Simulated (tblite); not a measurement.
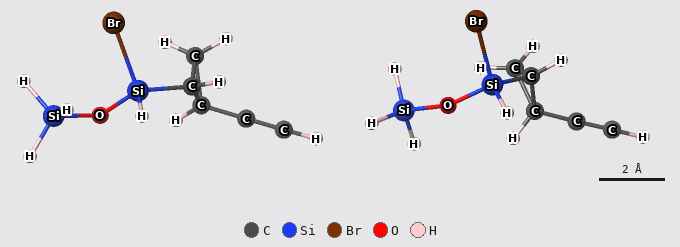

Two geometries of C5H9BrOSi2, drawn at one scale. One is the start of a relaxation, the other its converged end. The picture is a ball-and-stick view, seen at a tilt.

Method: tblite, GFN2-xTB geometry optimisation, gas phase. 

### Which one is relaxed?

The right one is the relaxed one. The energy falls by 112.9 kJ/mol in 169 geometry steps. The atom that moves furthest after the best rigid fit is an H atom (2.11 Å). Largest moves by element: H 2.11 Å, Br 1.39 Å, O 1.23 Å, Si 0.90 Å, C 0.73 Å. Near-neighbour distances that change, for instance: Br–Si 3.464 → 4.228 Å, Si–Si 2.730 → 3.183 Å, O–Si 1.718 → 1.630 Å, O–Si 1.685 → 1.607 Å. Among the angles between lasting bonds that change: Si–O–Si 106.7° → 159.0°, O–Si–H 114.4° → 104.0°, H–Si–H 106.5° → 114.4°. Among other motions, torsion angles change about O–Si by about 120°, O–Si by about 115°, C–Si by about 35°.

Cost: the GFN2-xTB geometry optimisation behind this (18 atoms in its input) needed 3.3 s of wall time on one thread of Arm Neoverse N1, with a peak memory of 0.18 GiB. The host was shared with other jobs, which can slow a run.
